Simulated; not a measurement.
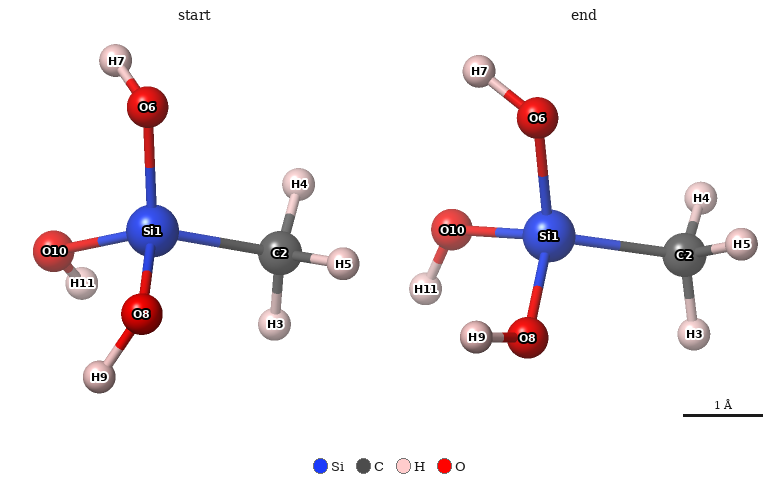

The structure of CH$_{6}$O$_{3}$Si before (left) and after (right) a relaxation, at one scale.

Style: ball-and-stick. Shown at a tilt.

The run prepares the start of a later molecular dynamics calculation, from a guessed geometry.

Computed with RKS B3LYP/6-31G. Settings: no spin polarisation; force threshold 0.02 eV/Å; at most 40 steps.

What changed between the two?

The atom that moves furthest after the best rigid fit is H9 (0.76 Å). Largest moves by element: H 0.76 Å, O 0.54 Å, Si 0.26 Å, C 0.20 Å. Among the contacts that change: Si1–O10 1.679 → 1.720 Å, O10–H11 1.010 → 0.969 Å, Si1–O6 1.680 → 1.708 Å, C2–H3 1.110 → 1.094 Å. Bond angles that change, for instance: Si1–O10–H11 109.5° → 125.0°, Si1–O8–H9 109.5° → 124.4°, Si1–O6–H7 109.5° → 121.6°. Among other motions, groups turn about Si1–O8 by about 105°, Si1–O10 by about 65°, Si1–O6 by about 40°. Over 9 accepted moves (10 points after the start) the energy falls by 17.2 kcal/mol. Largest force component: 2.2 eV/Å at the start, 0.017 eV/Å at the end. The line search rejected the trial step at point 9 of the run, counted from 0. Cost: 43 s on 1 thread of Arm Neoverse V1, with other jobs on the host, peak memory 0.14 GiB.

Limits of the set-up: the basis has no polarisation functions, which atoms past neon need.
